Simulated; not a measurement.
Species: U40+. Configuration: [Kr] 4d10 4f6. All-electron calculation, scalar-relativistic Kohn-Sham, LDA (Slater exchange, VWN5 correlation), spin-polarised, spherical densities, finite nucleus; open shells are filled with parallel spins first (spin-orbit coupling, left out, can overturn this in heavy ions); Fermi nuclear charge, rms radius 5.8571 fm. Program: a radial shooting solver on a logarithmic mesh with Libxc functionals.

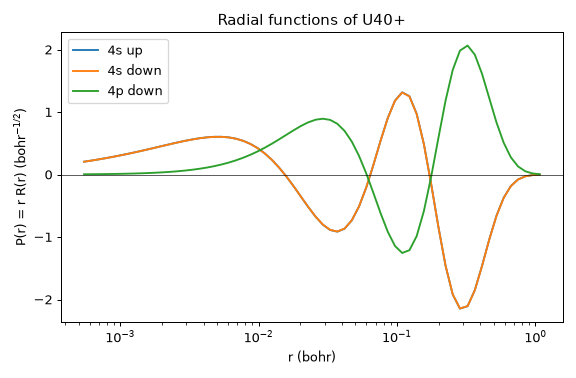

The figure shows P(r) = r R(r) for 4s up, 4s down, 4p down. 4s up: eigenvalue -2839.4 eV, 3 radial nodes at r = 0.0155, 0.0643, 0.172 bohr, <r> = 0.309 bohr, 90 % of the charge inside 0.439 bohr. 4s down: eigenvalue -2826.4 eV, 3 radial nodes at r = 0.0155, 0.0643, 0.172 bohr, <r> = 0.309 bohr, 90 % of the charge inside 0.439 bohr. 4p down: eigenvalue -2476.8 eV, 2 radial nodes at r = 0.0604, 0.178 bohr, <r> = 0.328 bohr, 90 % of the charge inside 0.470 bohr.

Cost: the run behind this needed 0.2 s on one thread (processor not recorded).
